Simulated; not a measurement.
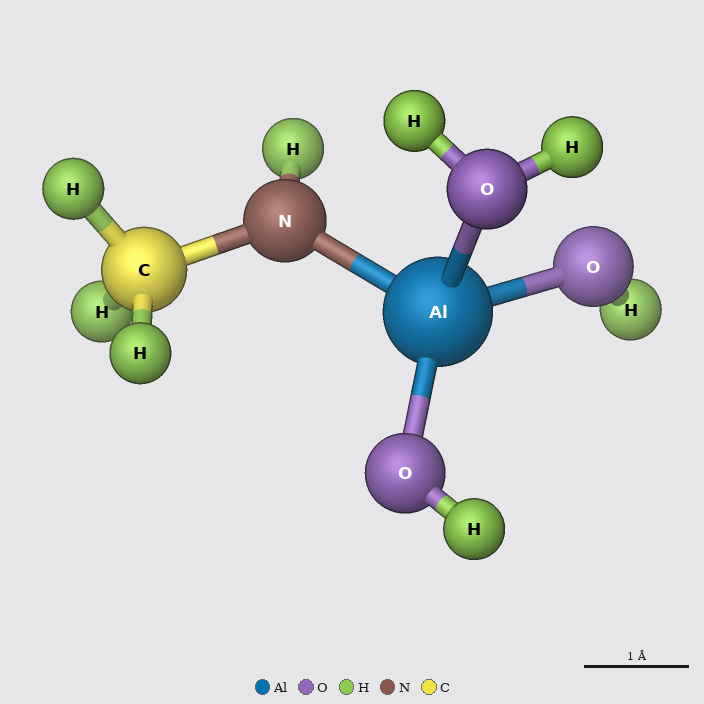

Ball-and-stick drawing of a structure.

Count the atoms of each element.

CH₈AlNO₃, 14 atoms: 1 carbon, 8 hydrogen, 1 aluminium, 1 nitrogen and 3 oxygen.

What is the point group of this geometry?

C1.

How many bonds of each kind are drawn?

4 O–H, 3 Al–O, 3 C–H, 1 C–N, 1 Al–N, 1 N–H. Sticks follow a distance rule.

The parts below concern this one geometry. Atoms keep their numbers from picture to picture. The computed structure is the end point of a PBE0-D4/def2-TZVP optimisation.

### Vibrations

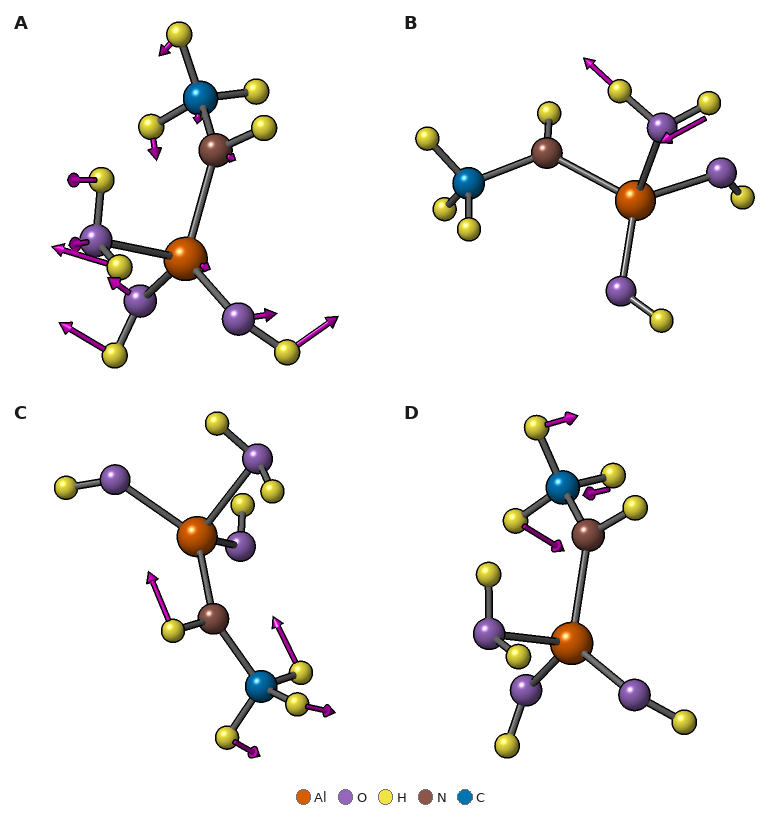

4 normal modes of one molecule or complex, as arrows. Harmonic vibrations computed with RKS PBE0-D4/def2-TZVP at a stationary point of the same level.

Match the panels to the wavenumbers 166 cm⁻¹, 1081 cm⁻¹, 1489 cm⁻¹, 3826 cm⁻¹.

A: 166 cm⁻¹
B: 3826 cm⁻¹, out-of-phase stretching of 2 O–H bonds
C: 1081 cm⁻¹, angle bending
D: 1489 cm⁻¹, H–C–H bending

### Dipole moment

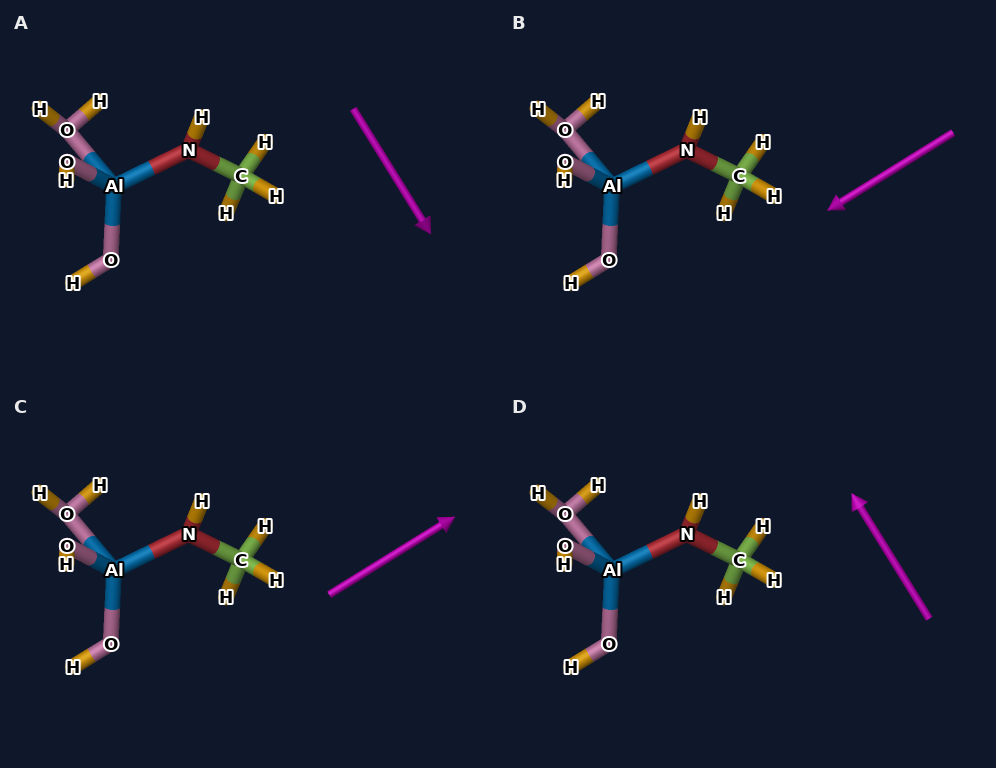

The same molecule four times, each with an arrow. Level of theory: RKS PBE0-D4/def2-TZVP.

Which arrow points along the dipole moment, from the negative to the positive end?

D. The dipole moment is 2.79 D.

### Charges

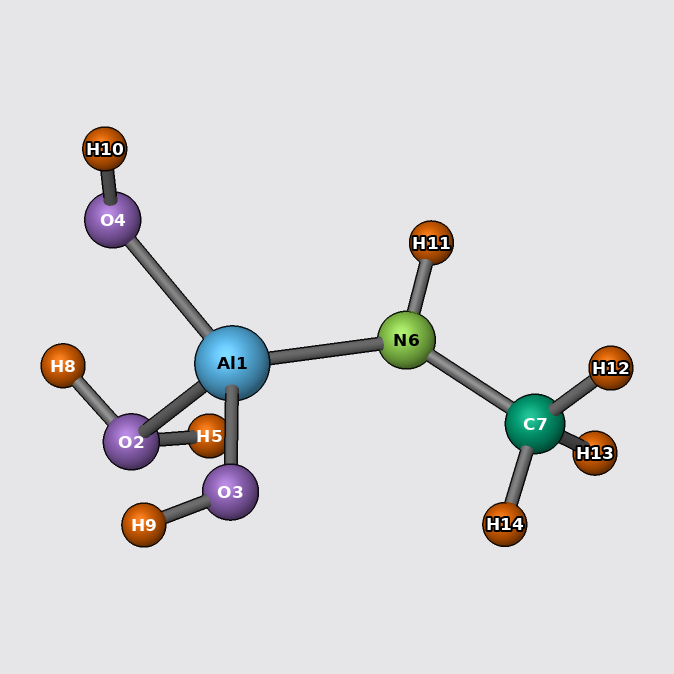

The questions are on Mulliken charges. Method: RKS PBE0-D4/def2-TZVP.

List the Mulliken charges.

| atom | value (e) |
| --- | --- |
| Al1 | 0.54 |
| O2 | −0.46 |
| O3 | −0.59 |
| O4 | −0.64 |
| H5 | 0.37 |
| N6 | −0.51 |
| C7 | −0.27 |
| H8 | 0.38 |
| H9 | 0.31 |
| H10 | 0.31 |
| H11 | 0.21 |
| H12 | 0.11 |
| H13 | 0.10 |
| H14 | 0.14 |

Mulliken values depend strongly on the basis set and can even reverse the polarity of a bond.

Wall time of the runs with 14 atoms in the input: PBE0-D4/def2-TZVP, 89 s; PBE0-D4/def2-TZVP vibrational analysis, 5.8 min. They ran on 8 threads of Intel Xeon at 2.5 GHz. Launch command: `dft run in.yaml --threads 8 --pin off --events-out ev --progress --plain --max-ram 19148MiB`. Each time covers all that its run computed. The hosts were shared, so the times are rough. The program was a development build.
